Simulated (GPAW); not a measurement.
# Charge redistribution in TiSi₂

TiSi₂ in the orthorhombic space group Fddd, a = 4.812 Å, b = 8.286 Å and c = 8.562 Å. Plotted is the PBE density from GPAW (a 450 eV cutoff and 6 × 6 × 6 k-points) minus the superposed densities of free spherical atoms, in a plane that holds the shortest Si–Si distance. The geometry is the one relaxed with PBE. Red marks more electrons than in the free atoms, blue fewer; grey discs hide the 0.65 Å about each nucleus in or near the plane.

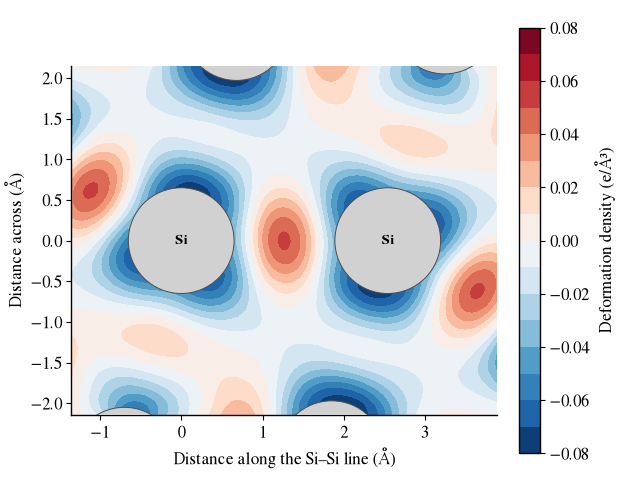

**Does electron density gather or thin out halfway between the two atoms?** It gathers: the map stands at 0.057 e/Å³ there.

**How far apart are the two atoms?** 2.54 Å, read along the horizontal axis.

**What would the map show for atoms that didn't interact?** Zero everywhere, since the free atoms' density is taken off.

Values given without a source come from calculations.

The run (GPAW, SCF and density, PBE, TiSi2, 6 atoms, k-mesh 6×6×6, cutoff 450 eV) took 14 s on 8 MPI ranks of Arm Neoverse V1, shared host.
